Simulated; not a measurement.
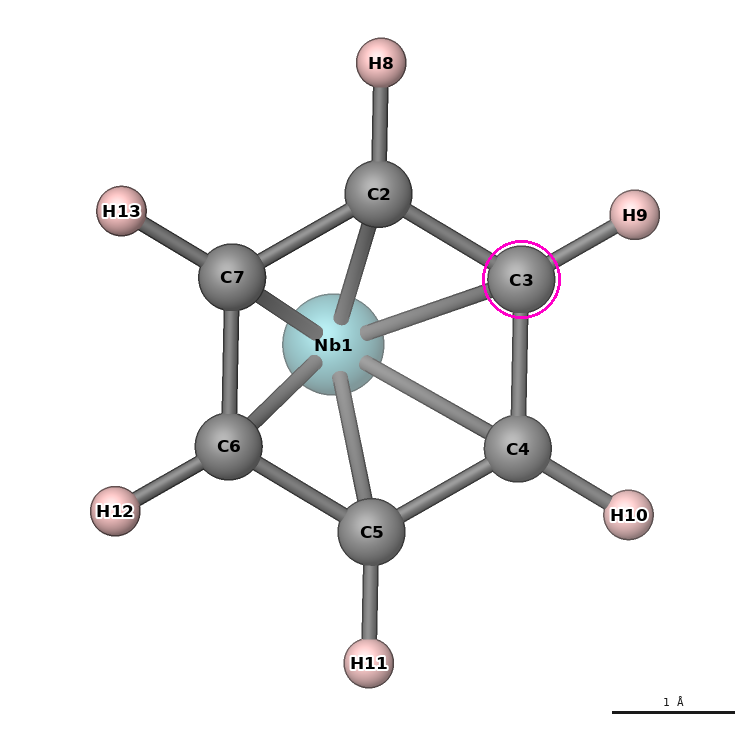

Source: calculation with the program.

Orthographic view. Depth is shown by fading: the farther an atom, the more it takes the colour of the background. Charge +1, singlet. Geometry: a fixed input geometry, not necessarily a minimum.

> Which atoms are bonded to the circled atom?

The circled atom is C3; it is bonded to Nb1, C2, C4, H9.

> Which atom is farthest from the viewer?

Nb1, 1.8 Å behind the mean position.

> What is the shortest path along bonds from the circled atom to H12?

C3–Nb1–C6–H12, 3 bonds; through space the two are 3.88 Å apart.
